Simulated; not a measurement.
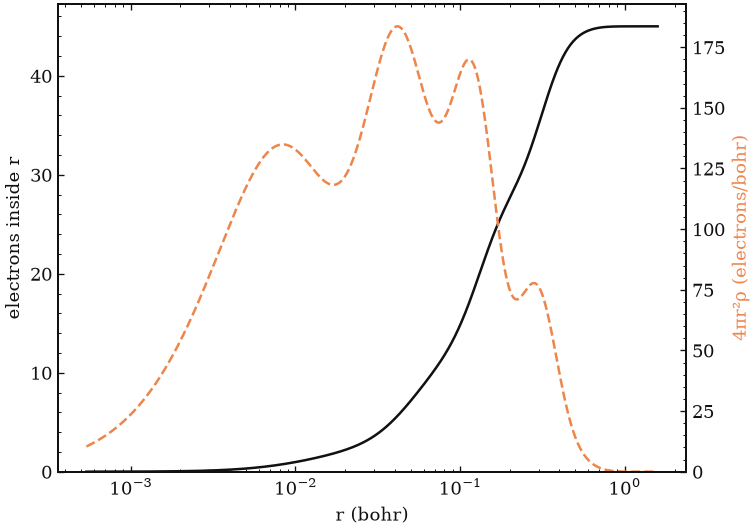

Np⁴⁸⁺ (Z = 93, 45 electrons); electrons: [Kr] 4d8 5s1. Theory: scalar-relativistic Kohn-Sham, LDA (Slater exchange, Perdew-Wang correlation), spin-unpolarised, spherical densities, point nucleus (computed with the in-house radial solver).

The plot shows the number of electrons inside radius r (solid) and the radial density 4πr²ρ (dashed).

Describe it and give its main numbers.

Answer. The count levels off at 45 electrons. Half of them lie within 0.148 bohr, 90 % within 0.385 bohr and 99 % within 0.596 bohr. The radial density has minima at 0.0169, 0.0737 and 0.221 bohr, where the count stands at 1.8, 10.8 and 29.2; these part the shells that the density resolves.

Timing: the run behind this needed 0.15 s of wall time on one thread (processor not recorded).
